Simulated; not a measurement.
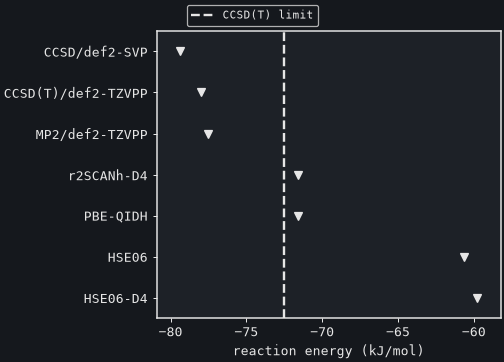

Electronic reaction energy of SnSi₂H₈ ([SiH3][SnH2][SiH3]) + AlH₂O₂Br ([OH][Al]([OH])[Br]) → AlSiH₄O₂Br ([OH][Al]([Br])[O][SiH3]) + SnSiH₆ ([SiH3][SnH3]) (SMILES in brackets) at several levels (functionals in def2-TZVPP unless a basis is named), isolated molecules at PBE0-D4 triple-zeta geometries, minima by their frequencies, no zero-point or thermal terms. The line is frozen-core CCSD(T) at the basis limit (MP2 extrapolated from triple and quadruple zeta, plus CCSD(T) less MP2 in a smaller set). PBE-QIDH holds a correlation term that converges slowly with the basis, so part of the distance to the limit is basis error. No dispersion term is added to PBE-QIDH and HSE06. The distance of CCSD/def2-SVP, CCSD(T)/def2-TZVPP and MP2/def2-TZVPP to the limit includes basis error. Core potentials past Kr. The limit lies 5.4 kJ/mol from CCSD(T)/def2-TZVPP, so the line itself is uncertain by a part of that.

> Which level comes closest to the line (CCSD(T) limit), and which misses most?

Closest r2SCANh-D4 (−71.6 kJ/mol) and PBE-QIDH (−71.6 kJ/mol), against −72.6 kJ/mol; farthest HSE06-D4 (−59.8 kJ/mol).

> What do zero-point energy and temperature add?

Zero-point change −5.2 kJ/mol; at 298.15 K and 1 bar the CCSD(T) limit plus thermal terms gives an enthalpy of reaction of −78.3 and a free energy of −81.2 kJ/mol (harmonic PBE0-D4 modes, ideal gas).

Known limits of this run: no scalar relativity up to krypton; outer-core shells are correlated without core-valence functions, which makes the correlated values less sure; spin-orbit coupling is left out, and with Sn it can shift these values; one conformer of each flexible molecule.
